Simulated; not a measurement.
# Ti2Co: a trial structure relaxed, part 3 of 4

Where does Ti2Co go from the start given, rutile type (P4_2/mnm, No. 136)?

DFT PBE, scalar-relativistic, plane waves, PAW.

## 4. Full relaxation

Contents of input.yaml:

```yaml
crystal:
  lattice:
    - [5.4351847622, 0.0, 0.0]
    - [0.0, 5.4351847622, 0.0]
    - [0.0, 0.0, 3.5713853648]
  atoms:
    - { symbol: Ti, position: [0.2973214998, 0.2973214998, 0.0] }
    - { symbol: Ti, position: [0.2026785002, 0.7973214998, 0.5] }
    - { symbol: Ti, position: [0.7026785002, 0.7026785002, 0.0] }
    - { symbol: Ti, position: [0.7973214998, 0.2026785002, 0.5] }
    - { symbol: Co, position: [0.0, 0.0, 0.0] }
    - { symbol: Co, position: [0.5, 0.5, 0.5] }
basis:
  ecutwfc: 420
kpoints:
  mp_grid: { grid: [8, 8, 10] }
hamiltonian:
  xc: pbe
scf:
  occupations: { method: gaussian, width: 0.1 }
output:
  forces: true
  stress: true
  eigenvalues: true
relax:
  adjacent_minimum: "off"
  f_tol: 0.01
  max_steps: 80
  cell: { stress_tol: 0.05 }
```

Run with:

```sh
> dft run input.yaml --threads 1 --pin off --max-ram 2560MiB --backend cpu --events-out ev --progress --plain --runs-dir out
```

Standard output:

```text
Warning: RAYON_NUM_THREADS=1 ignored (pool sized by the plan → 1); use --threads N
Engine: dft, aarch64-unknown-linux-gnu
Pseudopotentials: kind: paw
Pseudopotential: Ti, paw, valence charge 12, recommended cutoff 420 eV (normal), Ti.paw
Pseudopotential: Co, paw, valence charge 17, recommended cutoff 420 eV (normal), Co.paw
Functional definition: PBE
  parameter kappa = 0.804
  parameter beta = 0.06672455060314922
  exchange = pbe_x(kappa = kappa, mu = beta*pi^2/3)
  correlation = pbe_c(beta = beta)
Crystal: 6 atoms, lattice volume = 105.503 Å³
Basis set: ecut = 420 eV, 2039 PW (Γ), exchange–correlation on 80×80×48 points (8 copies of the dense FFT grid, shifted against one another)
Bands: 50, of which v1, the nominal top of the filled ones, is band 41 counted from 1 (40 counted from 0)
Symmetry: 16 space group operations
Space group: P42/mnm (ITA 136), of the structure as read, at distance tolerance 4.7e-5 Å
k-points: 90 of 640
Non-local potential: Ti, projectors of the file, l = 0: 3, l = 1: 2, l = 2: 3, l = 3: 1
Non-local potential: Co, projectors of the file, l = 0: 3, l = 1: 2, l = 2: 3, l = 3: 1
PAW form: soft (Blöchl's): semilocal exchange-correlation on the pseudo side does not see the compensation charge
PAW one-centre angular grid: Ti, 590 points (default); XC on 64 Gauss nodes
PAW one-centre angular grid: Co, 590 points (default); XC on 64 Gauss nodes
Initial density: superposition of atomic densities (neutral atoms: chi_scale 0, normalization atom), corrected by the library's trained network
Initial wavefunctions: pseudopotential atomic-orbital guess
Functional: x = pbe(κ = 0.804, μ = 0.2195149727645171), c = pbe(β = 0.06672455060314922)
SCF iter   1: F=—  HF=-20249.828169 eV  |F-HF|=—  |Δ(HF+E_count)|=         —  Δρ=2.04e-2  dr2=2.97e-1  ethr=1.77e-3  ⟨swp⟩=5.5  Hψ=15477  notcnv=0
preconditioner: auto → Kerker (q_TF=auto, 2.616 Å⁻¹)  [metal: Δε(μ)=0.009 eV  Ē_g=3.213 eV  σ=0.100 eV  W_gap=0.05  n_scr=38 (ndim 8)  ℏωp=21.1 eV  f_vac=0.000  D(μ)=7.26/eV (n_scr^D=72)]
SCF iter   2: F=—  HF=-20249.802829 eV  |F-HF|=—  |Δ(HF+E_count)|=   2.53e-2  Δρ=6.71e-3  dr2=3.57e-2  ethr=3.62e-4  ⟨swp⟩=2.0  Hψ=5695  notcnv=0  defer=132
SCF iter   3: F=—  HF=-20249.798006 eV  |F-HF|=—  |Δ(HF+E_count)|=   4.82e-3  Δρ=1.73e-3  dr2=3.26e-3  ethr=4.35e-5  ⟨swp⟩=1.8  Hψ=4598  notcnv=0  defer=132
SCF iter   4: F=—  HF=-20249.797976 eV  |F-HF|=—  |Δ(HF+E_count)|=   2.97e-5  Δρ=1.09e-3  dr2=1.22e-3  ethr=3.98e-6  ⟨swp⟩=2.0  Hψ=5721  notcnv=0  defer=132
SCF iter   5: F=—  HF=-20249.797907 eV  |F-HF|=—  |Δ(HF+E_count)|=   6.93e-5  Δρ=2.02e-4  dr2=6.49e-5  ethr=1.49e-6  ⟨swp⟩=1.4  Hψ=4373  notcnv=0  defer=132
SCF iter   6: F=—  HF=-20249.797895 eV  |F-HF|=—  |Δ(HF+E_count)|=   1.15e-5  Δρ=1.21e-4  dr2=1.33e-5  ethr=7.91e-8  ⟨swp⟩=2.0  Hψ=5517  notcnv=0  defer=133
SCF iter   7: F=—  HF=-20249.797895 eV  |F-HF|=—  |Δ(HF+E_count)|=   9.14e-7  Δρ=2.99e-5  dr2=9.87e-7  ethr=1.63e-8  ⟨swp⟩=2.3  Hψ=6198  notcnv=0  defer=132
SCF iter   8: F=—  HF=-20249.797895 eV  |F-HF|=—  |Δ(HF+E_count)|=   5.20e-8  Δρ=1.76e-5  dr2=2.25e-7  ethr=1.20e-9  ⟨swp⟩=2.1  Hψ=5957  notcnv=0  defer=131
SCF iter   9: F=-20249.797895 eV  HF=-20249.797895 eV  |F-HF|=7.53e-9  |Δ(HF+E_count)|=   4.69e-9  Δρ=4.25e-6  dr2=1.47e-8  ethr=1.22e-10  ⟨swp⟩=8.9  Hψ=16395  notcnv=0
SCF 1 converged in 9 iterations: F = -20249.797895 eV  dr2 = 1.47e-8
relax step   1: F+E_penalty+E_count = -20249.79789451 eV  Δ(F+E_penalty+E_count) = +0.000e0 eV  max|allowed force component| = 7.552e-3 eV/Å  Δτ_max = 0.0000 Å  P = -0.072 GPa  Ω = 105.503 Å³  (9 SCF iters, dr2 threshold 1.00e-7 eV, accepted)
Crystal: 6 atoms, lattice volume = 105.480 Å³
Initial density: handed on by an earlier stage of this run
Initial wavefunctions: those handed on with the density
iter 1 solved again at ethr=1.66e-6 eV; its pass at ethr=3.10e-3 eV (dr2=1.36e-3 eV) is discarded
SCF iter   1: F=—  HF=-20249.803500 eV  |F-HF|=—  |Δ(HF+E_count)|=         —  Δρ=1.19e-3  dr2=1.35e-3  ethr=1.66e-6  ⟨swp⟩=1.9  Hψ=21758  notcnv=0
preconditioner: auto → Kerker (q_TF=auto, 2.616 Å⁻¹)  [metal: Δε(μ)=0.004 eV  Ē_g=3.220 eV  σ=0.100 eV  W_gap=0.02  n_scr=38 (ndim 8)  ℏωp=21.1 eV  f_vac=0.000  D(μ)=6.86/eV (n_scr^D=66)]
SCF iter   2: F=—  HF=-20249.803334 eV  |F-HF|=—  |Δ(HF+E_count)|=   1.66e-4  Δρ=5.71e-4  dr2=3.65e-4  ethr=1.65e-6  ⟨swp⟩=1.0  Hψ=4502  notcnv=0
SCF iter   3: F=—  HF=-20249.803214 eV  |F-HF|=—  |Δ(HF+E_count)|=   1.20e-4  Δρ=1.85e-4  dr2=3.41e-5  ethr=4.45e-7  ⟨swp⟩=2.3  Hψ=6214  notcnv=0
SCF iter   4: F=—  HF=-20249.803209 eV  |F-HF|=—  |Δ(HF+E_count)|=   4.50e-6  Δρ=7.67e-5  dr2=4.39e-6  ethr=4.15e-8  ⟨swp⟩=2.0  Hψ=5912  notcnv=0
iter 5 did not close the SCF: its close was put off for the readings that it lacked (scf_convergence_deferred on its scf_iter line)
SCF iter   5: F=-20249.803209 eV  HF=-20249.803209 eV  |F-HF|=4.25e-8  |Δ(HF+E_count)|=   2.79e-7  Δρ=1.15e-5  dr2=1.16e-7  ethr=5.35e-9  ⟨swp⟩=2.2  Hψ=5503  notcnv=0
SCF iter   6: F=-20249.803209 eV  HF=-20249.803209 eV  |F-HF|=1.96e-8  |Δ(HF+E_count)|=   1.11e-8  Δρ=6.29e-6  dr2=3.65e-8  ethr=1.41e-10  ⟨swp⟩=2.5  Hψ=14688  notcnv=0
SCF 2 converged in 6 iterations: F = -20249.803209 eV  dr2 = 3.65e-8
relax step   2: F+E_penalty+E_count = -20249.80320882 eV  Δ(F+E_penalty+E_count) = -5.314e-3 eV  max|allowed force component| = 1.028e-2 eV/Å  Δτ_max = 0.0072 Å  P = -0.048 GPa  Ω = 105.480 Å³  energy of the carried Pulay correction = +9.098e-6 eV  (6 SCF iters, dr2 threshold 6.00e-7 eV, accepted)
Crystal: 6 atoms, lattice volume = 105.275 Å³
Basis set: ecut = 420 eV, 2063 PW (Γ), exchange–correlation on 80×80×48 points (8 copies of the dense FFT grid, shifted against one another)
iter 1 solved again at ethr=1.12e-4 eV; its pass at ethr=3.10e-3 eV (dr2=9.22e-2 eV) is discarded
SCF iter   1: F=—  HF=-20249.843507 eV  |F-HF|=—  |Δ(HF+E_count)|=         —  Δρ=9.60e-3  dr2=9.23e-2  ethr=1.12e-4  ⟨swp⟩=1.1  Hψ=26049  notcnv=0
preconditioner: auto → Kerker (q_TF=auto, 2.617 Å⁻¹)  [metal: Δε(μ)=0.013 eV  Ē_g=3.210 eV  σ=0.100 eV  W_gap=0.07  n_scr=38 (ndim 8)  ℏωp=21.1 eV  f_vac=0.000  D(μ)=6.40/eV (n_scr^D=66)]
SCF iter   2: F=—  HF=-20249.834879 eV  |F-HF|=—  |Δ(HF+E_count)|=   8.63e-3  Δρ=3.77e-3  dr2=1.78e-2  ethr=1.12e-4  ⟨swp⟩=1.0  Hψ=4500  notcnv=0
SCF iter   3: F=—  HF=-20249.832070 eV  |F-HF|=—  |Δ(HF+E_count)|=   2.81e-3  Δρ=1.42e-3  dr2=2.19e-3  ethr=2.17e-5  ⟨swp⟩=2.4  Hψ=6262  notcnv=0
SCF iter   4: F=—  HF=-20249.831816 eV  |F-HF|=—  |Δ(HF+E_count)|=   2.54e-4  Δρ=6.95e-4  dr2=3.63e-4  ethr=2.67e-6  ⟨swp⟩=2.0  Hψ=5871  notcnv=0
SCF iter   5: F=—  HF=-20249.831770 eV  |F-HF|=—  |Δ(HF+E_count)|=   4.60e-5  Δρ=1.17e-4  dr2=1.13e-5  ethr=4.42e-7  ⟨swp⟩=2.0  Hψ=6646  notcnv=0
SCF iter   6: F=—  HF=-20249.831769 eV  |F-HF|=—  |Δ(HF+E_count)|=   6.99e-7  Δρ=4.63e-5  dr2=2.13e-6  ethr=1.38e-8  ⟨swp⟩=2.4  Hψ=8013  notcnv=0
SCF iter   7: F=-20249.831769 eV  HF=-20249.831769 eV  |F-HF|=1.61e-7  |Δ(HF+E_count)|=   1.50e-8  Δρ=1.51e-5  dr2=2.33e-7  ethr=7.32e-10  ⟨swp⟩=7.5  Hψ=20769  notcnv=0
SCF 3 converged in 7 iterations: F = -20249.831769 eV  dr2 = 2.33e-7
relax step   3: F+E_penalty+E_count = -20249.83176926 eV  Δ(F+E_penalty+E_count) = -2.856e-2 eV  max|allowed force component| = 6.772e-3 eV/Å  Δτ_max = 0.0402 Å  P = +0.063 GPa  Ω = 105.275 Å³  energy of the carried Pulay correction = +8.485e-5 eV  (7 SCF iters, dr2 threshold 6.00e-7 eV, accepted)
[... from here on, the SCF cycles and remarks between the steps are left out ...]
relax step   4: F+E_penalty+E_count = -20249.86510151 eV  Δ(F+E_penalty+E_count) = -3.333e-2 eV  max|allowed force component| = 1.506e-3 eV/Å  Δτ_max = 0.0383 Å  P = -0.124 GPa  Ω = 104.972 Å³  energy of the carried Pulay correction = +1.900e-4 eV  (7 SCF iters, dr2 threshold 6.00e-7 eV, accepted)
relax step   5: F+E_penalty+E_count = -20249.91295176 eV  Δ(F+E_penalty+E_count) = -4.785e-2 eV  max|allowed force component| = 1.689e-2 eV/Å  Δτ_max = 0.0394 Å  P = -0.194 GPa  Ω = 103.857 Å³  energy of the carried Pulay correction = +5.382e-4 eV  (8 SCF iters, dr2 threshold 6.00e-7 eV, accepted)
relax step   6: F+E_penalty+E_count = -20249.93439075 eV  Δ(F+E_penalty+E_count) = -2.144e-2 eV  max|allowed force component| = 8.513e-2 eV/Å  Δτ_max = 0.0392 Å  P = +0.120 GPa  Ω = 102.060 Å³  energy of the carried Pulay correction = +1.097e-3 eV  (8 SCF iters, dr2 threshold 6.00e-7 eV, accepted)
relax step   7: F+E_penalty+E_count = -20249.93606238 eV  Δ(F+E_penalty+E_count) = -1.672e-3 eV  max|allowed force component| = 7.614e-2 eV/Å  Δτ_max = 0.0235 Å  P = -0.566 GPa  Ω = 102.468 Å³  energy of the carried Pulay correction = +9.705e-4 eV  (6 SCF iters, dr2 threshold 6.00e-7 eV, accepted)
relax step   8: F+E_penalty+E_count = -20249.93842233 eV  Δ(F+E_penalty+E_count) = -2.360e-3 eV  max|allowed force component| = 4.439e-3 eV/Å  Δτ_max = 0.0138 Å  P = +0.931 GPa  Ω = 101.511 Å³  energy of the carried Pulay correction = +1.263e-3 eV  (7 SCF iters, dr2 threshold 6.00e-7 eV, accepted)
relax step   9: F+E_penalty+E_count = -20249.93835347 eV  Δ(F+E_penalty+E_count) = +6.885e-5 eV  max|allowed force component| = 3.911e-2 eV/Å  Δτ_max = 0.0109 Å  P = -0.421 GPa  Ω = 102.669 Å³  energy of the carried Pulay correction = +9.098e-4 eV  (6 SCF iters, dr2 threshold 6.00e-7 eV, accepted)
relax step  10: F+E_penalty+E_count = -20249.94050270 eV  Δ(F+E_penalty+E_count) = -2.149e-3 eV  max|allowed force component| = 8.932e-4 eV/Å  Δτ_max = 0.0059 Å  P = -0.002 GPa  Ω = 102.325 Å³  energy of the carried Pulay correction = +1.014e-3 eV  (6 SCF iters, dr2 threshold 6.00e-7 eV, accepted)
relax step  11: F+E_penalty+E_count = -20249.96956457 eV  Δ(F+E_penalty+E_count) = -2.906e-2 eV  max|allowed force component| = 3.387e-4 eV/Å  Δτ_max = 0.0000 Å  P = +0.672 GPa  Ω = 102.325 Å³  stress off target by 9.94e-1 GPa  SCF on the basis re-selected at this cell (its energy is not comparable with the rows above)  (10 SCF iters)
relax step  12: F+E_penalty+E_count = -20249.97450521 eV  Δ(F+E_penalty+E_count) = -4.941e-3 eV  max|allowed force component| = 1.055e-2 eV/Å  Δτ_max = 0.0074 Å  P = +0.069 GPa  Ω = 102.594 Å³  energy of the carried Pulay correction = -1.053e-4 eV  (7 SCF iters, dr2 threshold 6.00e-7 eV, accepted)
relax step  13: F+E_penalty+E_count = -20249.97675414 eV  Δ(F+E_penalty+E_count) = -2.249e-3 eV  max|allowed force component| = 8.988e-3 eV/Å  Δτ_max = 0.0167 Å  P = -0.332 GPa  Ω = 102.473 Å³  energy of the carried Pulay correction = -1.101e-4 eV  (8 SCF iters, dr2 threshold 1.38e-7 eV, accepted)
relax step  14: F+E_penalty+E_count = -20249.97724121 eV  Δ(F+E_penalty+E_count) = -4.871e-4 eV  max|allowed force component| = 4.674e-3 eV/Å  Δτ_max = 0.0029 Å  P = -0.102 GPa  Ω = 102.373 Å³  energy of the carried Pulay correction = -6.873e-5 eV  (6 SCF iters, dr2 threshold 5.52e-7 eV, accepted)
relax step  15: F+E_penalty+E_count = -20249.97744816 eV  Δ(F+E_penalty+E_count) = -2.070e-4 eV  max|allowed force component| = 2.356e-4 eV/Å  Δτ_max = 0.0040 Å  P = +0.002 GPa  Ω = 102.194 Å³  energy of the carried Pulay correction = -2.167e-5 eV  (7 SCF iters, dr2 threshold 5.53e-8 eV, accepted)
Basis set: ecut = 420 eV, 1981 PW (Γ), exchange–correlation on 90×90×40 points (8 copies of the dense FFT grid, shifted against one another)
iter 1 solved again at ethr=8.48e-7 eV; its pass at ethr=3.10e-3 eV (dr2=6.95e-4 eV) is discarded
SCF iter   1: F=—  HF=-20249.977479 eV  |F-HF|=—  |Δ(HF+E_count)|=         —  Δρ=1.91e-4  dr2=1.05e-6  ethr=8.48e-7  ⟨swp⟩=3.0  Hψ=25998  notcnv=0
eigensolver tolerance schedule: the retry pair's looser diagonalisation over-reported the residual by 659.72 of it (diagonalisation noise at 0.22 of the residual, at the tolerance the schedule requests for it); recorded, not acted on — ethr = c·dr2/N_el stays at c = 1.0e-1
preconditioner: auto → Kerker (q_TF=auto, 2.630 Å⁻¹)  [metal: Δε(μ)=0.003 eV  Ē_g=3.281 eV  σ=0.100 eV  W_gap=0.01  n_scr=30 (ndim 8)  ℏωp=21.4 eV  f_vac=0.000  D(μ)=8.11/eV (n_scr^D=94)]
SCF iter   2: F=—  HF=-20249.977519 eV  |F-HF|=—  |Δ(HF+E_count)|=   3.97e-5  Δρ=9.83e-5  dr2=4.53e-7  ethr=1.28e-9  ⟨swp⟩=2.1  Hψ=7237  notcnv=0
SCF iter   3: F=—  HF=-20249.977559 eV  |F-HF|=—  |Δ(HF+E_count)|=   4.05e-5  Δρ=1.36e-5  dr2=4.20e-8  ethr=5.52e-10  ⟨swp⟩=1.3  Hψ=5149  notcnv=0
SCF iter   4: F=—  HF=-20249.977560 eV  |F-HF|=—  |Δ(HF+E_count)|=   4.61e-7  Δρ=2.73e-6  dr2=4.35e-9  ethr=5.12e-11  ⟨swp⟩=2.0  Hψ=5527  notcnv=0
SCF iter   5: F=—  HF=-20249.977560 eV  |F-HF|=—  |Δ(HF+E_count)|=   1.23e-9  Δρ=1.16e-6  dr2=8.98e-10  ethr=5.30e-12  ⟨swp⟩=2.0  Hψ=4719  notcnv=0
SCF iter   6: F=-20249.977560 eV  HF=-20249.977560 eV  |F-HF|=2.18e-11  |Δ(HF+E_count)|=   1.54e-9  Δρ=1.64e-7  dr2=4.23e-11  ethr=1.00e-12  ⟨swp⟩=3.4  Hψ=17207  notcnv=0
SCF 16 converged in 6 iterations: F = -20249.977560 eV  dr2 = 4.23e-11
relax step  16: F+E_penalty+E_count = -20249.97755955 eV  Δ(F+E_penalty+E_count) = -1.114e-4 eV  max|allowed force component| = 2.112e-4 eV/Å  Δτ_max = 0.0000 Å  P = +0.008 GPa  Ω = 102.194 Å³  stress off target by 9.91e-3 GPa  SCF on the basis re-selected at this cell (its energy is not comparable with the rows above)  (6 SCF iters)
basis re-selected at this cell: Δ(F+E_penalty+E_count) = -1.114e-4 eV, ΔP = +0.005 GPa vs the last step (what re-selecting the basis moved, of the pressure what is left beyond the Pulay correction that the steps carried, after the strain that the cell walked since its last selection, with what the two solves' SCF thresholds leave and, on support functions, any second-order correction that the steps lacked; it is no measure of the basis error at this ecutwfc). The dense FFT grid was sized anew with the basis: this SCF ran on 45×45×20 points, the steps before it on 40×40×20, so part of this shift can come from that change (see relax.cell in the input reference). This SCF's stress stands 9.91e-3 GPa from its target on what of the cell is left free (relax.cell.stress_tol is 5.00e-2 GPa) and its largest allowed force component is 2.11e-4 eV/Å (relax.f_tol is 1.00e-2 eV/Å): within both
SCF converged after 6 iterations
Free energy (F): -20249.977560 eV
Harris-Foulkes:  -20249.977560 eV  (|F-HF|=2.18e-11)
Internal energy: -20249.937017 eV  (E = F + TS)
E sigma→0 (E₀):  -20249.957288 eV
Entropy (-TS):   -0.040543 eV (-6.757 meV/atom)
Fermi energy:    12.857615 eV
--- Per-component energies (eV) ---
  E_band       = -1369.113754
  E_kinetic    = 2008.295849
  E_local      = -11870.608764  (includes V_loc(G=0)·N_el)
  E_nonlocal   = 939.500326
  E_hartree    = 5062.136246
  E_xc         = -708.836154
  E_vxc        = -899.407646  (∫ρ·V_xc dr)
  E_paw        = -7225.129814  (= ΣΔE_a)
  E_vpaw       = -1671.167032  (= ΣTr[D̂ρ^β])
  E_aug_tail   = 0.000665  (compensation charges beyond the density's cutoff)
  E_ewald      = -8455.295370
  E_smearing   = -0.040543  (= −TS)
  E_closure    = -0.000000  (closes the sum)
  Σ components = -20249.977560   (vs F -20249.977560, Δ=0.00e0)
--- Forces (eV/Å), atoms counted from 1 ---
  atom   1  Ti     0.00021120     0.00021120     0.00000000
  atom   2  Ti    -0.00021120     0.00021120     0.00000000
  atom   3  Ti    -0.00021120    -0.00021120     0.00000000
  atom   4  Ti     0.00021120    -0.00021120     0.00000000
  atom   5  Co    -0.00000000    -0.00000000     0.00000000
  atom   6  Co     0.00000000     0.00000000     0.00000000
  max |Σ_I F_I| component: 5.20e-18 eV/Å
--- Stress (GPa, compression-positive) ---
        0.009908       0.000000       0.000000
        0.000000       0.009908       0.000000
        0.000000       0.000000       0.003770
  P = ⅓ Tr σ = 0.0079 GPa (0.079 kbar)
--- Band table (eV; the first three rows and the last of 90) ---
  k-point 0: bands = ["-82.4641", "-82.4640", "-45.8929", "-45.8929", "-45.7661", "-45.7661", "-45.6615", "-45.6614", "-44.2648", "-44.2354", "-44.2201", "-44.2201", "-20.6612", "-20.6079", "-20.5973", "-20.5973", "-20.4922", "-20.4662", "-20.4662", "-20.4475", "-20.2497", "-20.2342", "-20.2342", "-20.2122", "6.1469", "8.8742", "9.4522", "9.5210", "9.5867", "9.6747", "9.6747", "9.9212", "10.1376", "10.5619", "10.6273", "10.6273", "11.4005", "11.4005", "11.4254", "12.3457", "12.3457", "12.9732", "13.1506", "13.4858", "13.5834", "13.5834", "14.0038", "14.1367", "14.4843", "14.9039"]
  k-point 1: bands = ["-82.4638", "-82.4637", "-45.8910", "-45.8910", "-45.7658", "-45.7658", "-45.6666", "-45.6666", "-44.2578", "-44.2299", "-44.2164", "-44.2164", "-20.6511", "-20.5992", "-20.5900", "-20.5900", "-20.4903", "-20.4650", "-20.4650", "-20.4465", "-20.2937", "-20.2781", "-20.2781", "-20.2584", "6.3672", "9.0285", "9.5790", "9.5794", "9.6733", "9.7223", "9.7223", "9.9174", "10.1569", "10.5981", "10.6675", "10.6675", "11.3185", "11.3185", "11.4670", "12.5356", "12.5356", "12.9761", "13.1132", "13.4665", "13.5933", "13.5933", "14.0239", "14.0404", "14.3225", "14.3225"]
  k-point 2: bands = ["-82.4630", "-82.4629", "-45.8861", "-45.8861", "-45.7649", "-45.7649", "-45.6801", "-45.6800", "-44.2391", "-44.2155", "-44.2064", "-44.2064", "-20.6234", "-20.5752", "-20.5700", "-20.5700", "-20.4865", "-20.4626", "-20.4626", "-20.4452", "-20.4075", "-20.3918", "-20.3918", "-20.3784", "6.9989", "9.4177", "9.6891", "9.6891", "9.7316", "9.8449", "9.8593", "9.9119", "10.2156", "10.7348", "10.7348", "10.7376", "11.3635", "11.3635", "11.5666", "12.8802", "12.8802", "13.0196", "13.1374", "13.4074", "13.5289", "13.5289", "13.6048", "13.9916", "13.9916", "14.2871"]
  k-point 89: bands = ["-82.4607", "-82.4607", "-45.8732", "-45.8732", "-45.7628", "-45.7628", "-45.7149", "-45.7149", "-44.1841", "-44.1841", "-44.1803", "-44.1803", "-20.7071", "-20.7071", "-20.6962", "-20.6962", "-20.4998", "-20.4998", "-20.4971", "-20.4971", "-20.4726", "-20.4726", "-20.4639", "-20.4639", "9.3695", "9.3695", "9.3808", "9.3808", "9.8344", "9.8344", "10.0151", "10.0151", "10.2076", "10.2076", "11.3557", "11.3557", "11.6221", "11.6221", "12.4810", "12.4810", "13.0974", "13.0974", "13.6349", "13.6349", "14.3257", "14.3257", "14.4448", "14.4448", "14.5321", "14.5321"]
--- Relaxed structure (14 steps of the walk, 14 accepted, 2 SCFs on fresh bases) ---
  F+E_penalty+E_count = -20249.97755955 eV   max|allowed force component| = 2.112e-4 eV/Å   (the final SCF, on the basis selected at the relaxed cell)
  cell:  # Å, volume = 102.1943 Å³
    - [6.015812913104517, 2.2153024004473716e-34, 0.0]
    - [2.2153024004473716e-34, 6.015812913104517, 0.0]
    - [0.0, 0.0, 2.8238264047268498]
  atoms:
    - { symbol: Ti, position: [0.27204636217809414, 0.27204636217809414, 0.0] }
    - { symbol: Ti, position: [0.2279536378219059, 0.7720463621780939, 0.5] }
    - { symbol: Ti, position: [0.7279536378219058, 0.7279536378219058, 0.0] }
    - { symbol: Ti, position: [0.7720463621780939, 0.2279536378219059, 0.5] }
    - { symbol: Co, position: [4.920468164020747e-19, 2.7926981471469115e-19, 0.0] }
    - { symbol: Co, position: [0.5, 0.5, 0.5] }
```

It took 10 min on 1 thread of Arm Neoverse V1, shared host; peak memory 0.62 GiB.

The steps of the relaxation:

| step | energy from step 1 (eV/cell) | largest force component (eV/Å) | pressure (GPa) | volume (Å³) |
| --- | --- | --- | --- | --- |
| 1 | 0.0000 | 0.0076 | -0.07 | 105.50 |
| 2 | -0.0053 | 0.0103 | -0.05 | 105.48 |
| 3 | -0.0339 | 0.0068 | 0.06 | 105.28 |
| 4 | -0.0672 | 0.0015 | -0.12 | 104.97 |
| 5 | -0.1151 | 0.0169 | -0.19 | 103.86 |
| 6 | -0.1365 | 0.0851 | 0.12 | 102.06 |
| 7 | -0.1382 | 0.0761 | -0.57 | 102.47 |
| 8 | -0.1405 | 0.0044 | 0.93 | 101.51 |
| 9 | -0.1405 | 0.0391 | -0.42 | 102.67 |
| 10 | -0.1426 | 0.0009 | 0.00 | 102.33 |
| 11 | -0.1717 | 0.0003 | 0.67 | 102.33 |
| 12 | -0.1766 | 0.0106 | 0.07 | 102.59 |
| 13 | -0.1789 | 0.0090 | -0.33 | 102.47 |
| 14 | -0.1793 | 0.0047 | -0.10 | 102.37 |
| 15 | -0.1796 | 0.0002 | 0.00 | 102.19 |
| 16 | -0.1797 | 0.0002 | 0.01 | 102.19 |

Step 1 is the start. Steps 11, 16 each repeat the geometry before them on a plane-wave basis chosen anew, so the energy can jump there without any move.

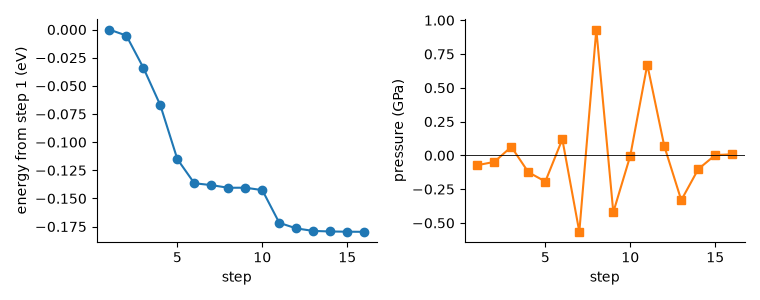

Energy and pressure along the relaxation.

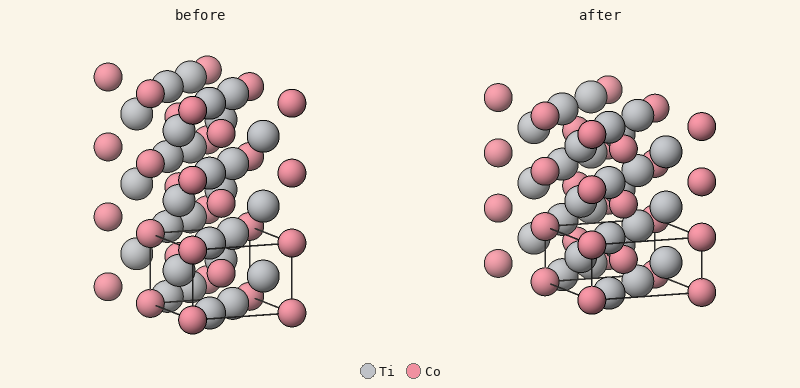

Before and after, at one scale.

|  | before | after | change |
| --- | --- | --- | --- |
| a (Å) | 5.435 | 6.016 | +10.7 % |
| b (Å) | 5.435 | 6.016 | +10.7 % |
| c (Å) | 3.571 | 2.824 | -20.9 % |
| volume (Å³/atom) | 17.58 | 17.03 | -3.1 % |
| shortest distance (Å) | 2.285 | 2.314 | +1.3 % |
| space group (0.01 Å) | P4_2/mnm | P4_2/mnm | same |

Forces and stress were held to the start's 16 operations: a distortion of lower symmetry was not tested.

[end of part 3 of 4]
